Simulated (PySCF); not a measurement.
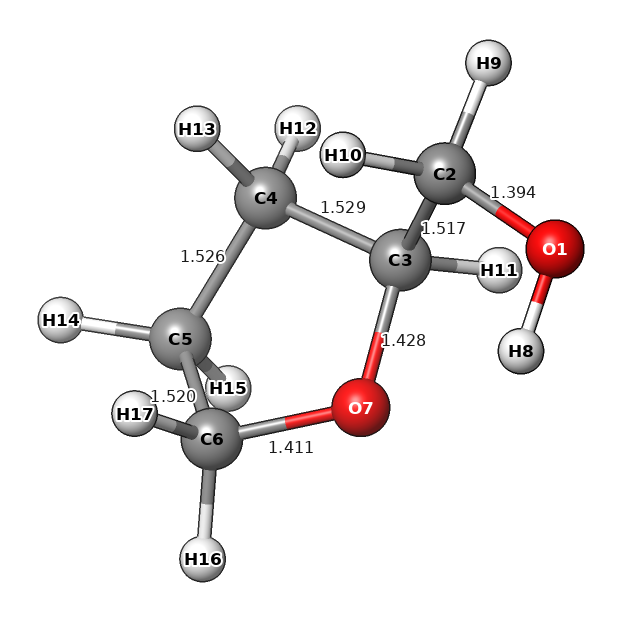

The numbers beside the sticks are distances in Å. Sticks don't show bond order. The geometry was computed by an optimisation with PBE0-D3(BJ)/def2-SVP. No frequency run is at hand to confirm it as a minimum.

Which of the marked bonds are single, double, triple or aromatic?

Answer. O1–C2 single; C2–C3 single; C3–C4 single; C3–O7 single; C4–C5 single; C5–C6 single; C6–O7 single.

Write the SMILES.

Answer. OC[C@@H]1CCCO1

The PBE0-D3(BJ)/def2-SVP geometry optimisation behind this (17 atoms in its input) took 1.9 min of wall time on one thread (processor not recorded).
